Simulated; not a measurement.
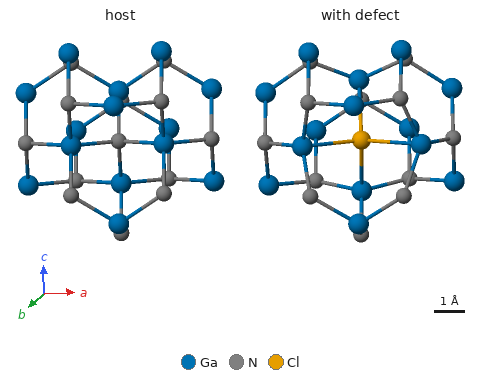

Left: perfect GaN. Right: the same region with one point defect, after relaxing the atoms in a supercell of 96 sites. The picture is a ball-and-stick view of the atoms within 3.8 Å of one point, seen from a free direction.

Theory: DFT, PBEsol, PAW, plane waves. Settings: plane-wave cutoff 420 eV; k-point mesh 1 × 1 × 1; mesh shifted by (0.25, 0.25, 0.25); collinear spin. Fermi-Dirac smearing of 0.01 eV. A uniform background neutralises the charged cell. The axes drawn are those of the host's conventional cell.

> Which defect is it?

A nitrogen atom is replaced by chlorine.

The charge state of the cell is −1.

> What does the relaxation do around it?

In the host the N atom has 4 Ga at 1.95 Å; the Cl atom ends with 4 Ga at 2.35 to 2.58 Å. Of the host's atoms, a gallium atom moves furthest from its site, by 0.74 Å. The Cl atom itself moves 0.11 Å from where it was put. The cell's net moment is 1.00 μB.

Limits of the set-up: the cell is charged, on a uniform background, and energies carry no finite-size correction.

Time and hardware: the PBEsol relaxation behind this (96 atoms in its input) needed 35 s on one NVIDIA H100 GPU, with 4 threads of AMD EPYC 7R13. Command: `dft run in.yaml --threads 4 --pin off --max-ram 42750MiB --runs-dir r --events-out ev --progress --plain --backend cuda --devices 0, --max-vram 37GiB`. The machine was shared, and the program was a development build.
